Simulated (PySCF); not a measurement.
# C₇H₄F₂O: NMR shielding calculation

C₇H₄F₂O, computed with GIAO PBE0/pcSseg-1 NMR shielding, non-relativistic, gas phase (PySCF 2.14.0).

The geometry comes from this level: GFN2-xTB. Figures and captions count atoms from 1; the log counts them from 0 in places.

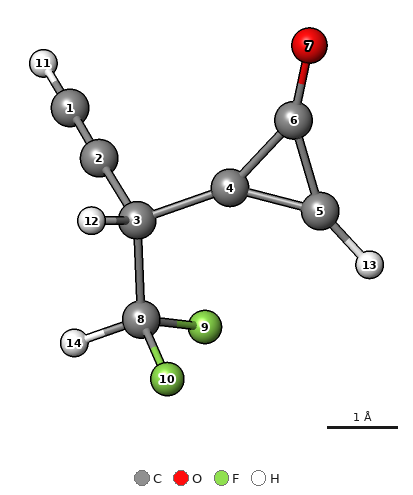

Figure 1. The structure as given in the input (ball-and-stick view, seen at a tilt; atoms are numbered from 1 in the order of the input). Bond lengths as drawn: C–C 1.20 to 1.54 Å, C–F 1.35 Å, C–H 1.05 to 1.10 Å and C–O 1.19 Å.

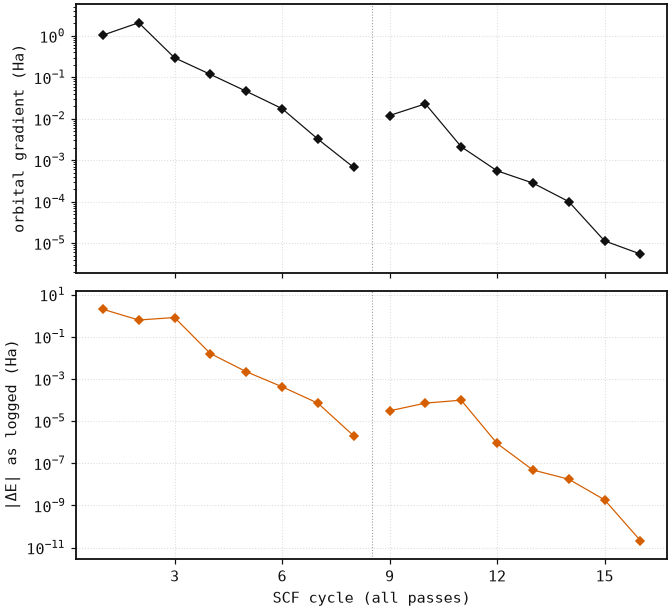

Figure 2. Convergence of the self-consistent field: orbital gradient and size of the energy change against the SCF cycle. The dotted line marks the change from a coarse to the final integration grid. The first 8 cycles use a coarse grid, the final grid takes over at cycle 9, and the field converges after 16 cycles in all.

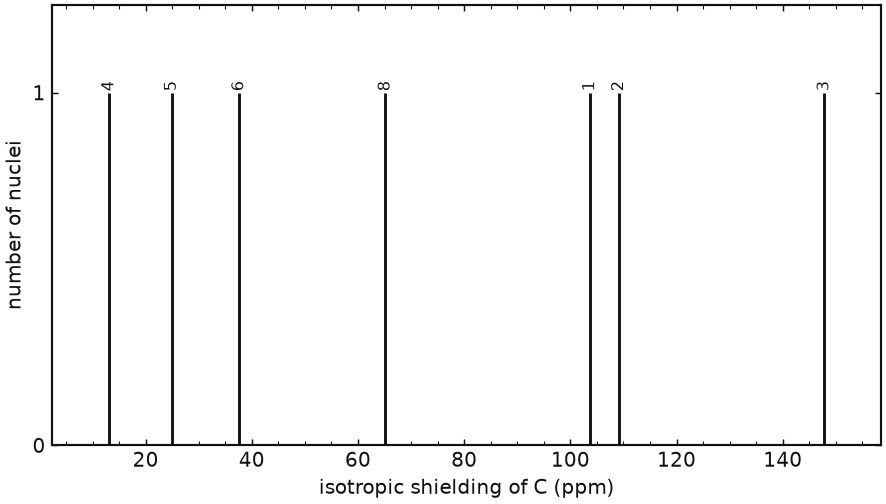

Figure 3. Isotropic shieldings of the carbon nuclei in this fixed geometry, labelled by atom number; shielding grows to the right, so chemical shift grows to the left. The least shielded is C4 (13.1 ppm), the most shielded C3 (147.8 ppm).

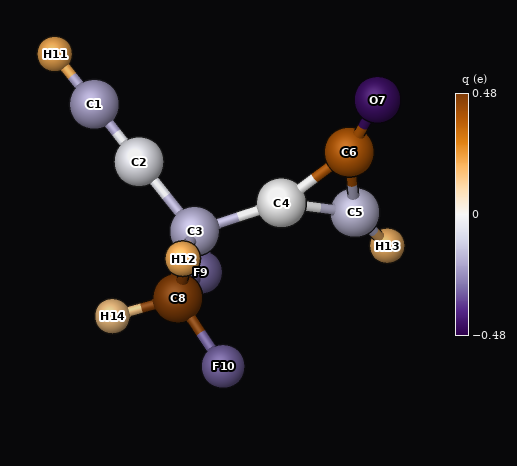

Figure 4. IAO charges, as the colour of each atom (ball-and-stick view, seen at a tilt; atoms are numbered from 1 in the order of the input). By element: C −0.20 to +0.46, O −0.44, F −0.30 to −0.29 and H +0.15 to +0.21 e.

These pictures come from the run below.

### Input
```
{"job": {"kind": "nmr", "xc": "PBE0", "basis": "pcSseg-1"}, "charge": 0, "multiplicity": 1}
C     -0.592327     2.424287    -1.111503
C     -0.507907     1.489846    -0.370561
C     -0.401425     0.319728     0.489975
C      0.923874    -0.319644     0.313485
C      1.560867    -1.465339    -0.016480
C      2.358988    -0.322802     0.300134
O      3.401286     0.230297     0.451904
C     -1.542690    -0.665805     0.181103
F     -1.389835    -1.223435    -1.039681
F     -1.532940    -1.686851     1.071015
H     -0.666851     3.259069    -1.742511
H     -0.504960     0.634393     1.537840
H      1.428569    -2.484569    -0.303840
H     -2.535328    -0.189648     0.216954
```

The first line tells a small driver script what to run in PySCF; the rest is the geometry in Å.

Launch command:
```bash
OMP_NUM_THREADS=1 python <driver script> task.json out
```

### The program's output
```
coarse grid: 13344 points
cycle   1  E = -542.9630226941  dE =  2.000e+00  |g| = 1.043e+00  |ddm| = 3.795e+00
cycle   2  E = -542.3418385850  dE =  6.212e-01  |g| = 2.074e+00  |ddm| = 3.913e+00
cycle   3  E = -543.1532628667  dE = -8.114e-01  |g| = 2.960e-01  |ddm| = 2.997e+00
cycle   4  E = -543.1692140768  dE = -1.595e-02  |g| = 1.177e-01  |ddm| = 3.628e-01
cycle   5  E = -543.1714164436  dE = -2.202e-03  |g| = 4.607e-02  |ddm| = 1.046e-01
cycle   6  E = -543.1718400478  dE = -4.236e-04  |g| = 1.757e-02  |ddm| = 4.647e-02
cycle   7  E = -543.1719106108  dE = -7.056e-05  |g| = 3.227e-03  |ddm| = 1.735e-02
cycle   8  E = -543.1719126068  dE = -1.996e-06  |g| = 6.678e-04  |ddm| = 4.420e-03
final grid: 134360 points
cycle   9  E = -543.2567060723  dE = -3.052e-05  |g| = 1.196e-02  |ddm| = 4.346e-02
cycle  10  E = -543.2566349589  dE =  7.111e-05  |g| = 2.292e-02  |ddm| = 3.672e-02
cycle  11  E = -543.2567328104  dE = -9.785e-05  |g| = 2.110e-03  |ddm| = 2.603e-02
cycle  12  E = -543.2567336802  dE = -8.698e-07  |g| = 5.540e-04  |ddm| = 2.117e-03
cycle  13  E = -543.2567337280  dE = -4.785e-08  |g| = 2.807e-04  |ddm| = 5.985e-04
cycle  14  E = -543.2567337455  dE = -1.754e-08  |g| = 1.003e-04  |ddm| = 2.909e-04
cycle  15  E = -543.2567337474  dE = -1.847e-09  |g| = 1.128e-05  |ddm| = 9.181e-05
cycle  16  E = -543.2567337474  dE = -2.160e-11  |g| = 5.437e-06  |ddm| = 1.988e-05
converged SCF energy = -543.2567337474

GIAO shielding tensors (ppm)
atom      isotropic    diamagn.    paramagn.     s11        s22        s33       span
  0 C      103.679     256.081    -152.401     27.933     32.995    250.110    222.177
  1 C      109.118     265.268    -156.150     15.174     17.981    294.198    279.024
  2 C      147.822     238.918     -91.096    131.180    154.318    157.968     26.788
  3 C       13.113     249.068    -235.955    -93.555    -51.443    184.338    277.894
  4 C       24.913     254.896    -229.983    -78.301    -37.570    190.610    268.911
  5 C       37.603     250.789    -213.186    -83.328     71.330    124.806    208.134
  6 O       19.142     395.087    -375.945   -226.778   -165.736    449.940    676.719
  7 C       65.164     236.942    -171.778     50.054     67.080     78.358     28.305
  8 F      314.048     474.706    -160.658    214.102    333.487    394.554    180.452
  9 F      300.416     472.464    -172.048    199.855    324.763    376.631    176.776
 10 H       29.817      33.717      -3.900     24.590     24.828     40.035     15.445
 11 H       27.685      26.447       1.238     23.789     26.746     32.519      8.730
 12 H       22.847      31.314      -8.467     20.427     23.807     24.307      3.880
 13 H       25.231      26.382      -1.151     22.648     24.444     28.600      5.951
```

### Results in brief

- outcome: converged
- total energy: −543.256734 hartree
- HOMO: −7.03 eV
- LUMO: −1.19 eV
- dipole moment: 3.88 D
- isotropic shielding, C: 13.1 to 147.8 ppm
- isotropic shielding, O: 19.1 ppm
- isotropic shielding, F: 300.4 to 314.0 ppm
- isotropic shielding, H: 22.8 to 29.8 ppm
- hardware: 1 CPU thread, shared host
- wall time: 23 s
- peak memory: 0.93 GiB

Hardware used: one thread of Arm Neoverse V2. The machine was shared with other jobs.
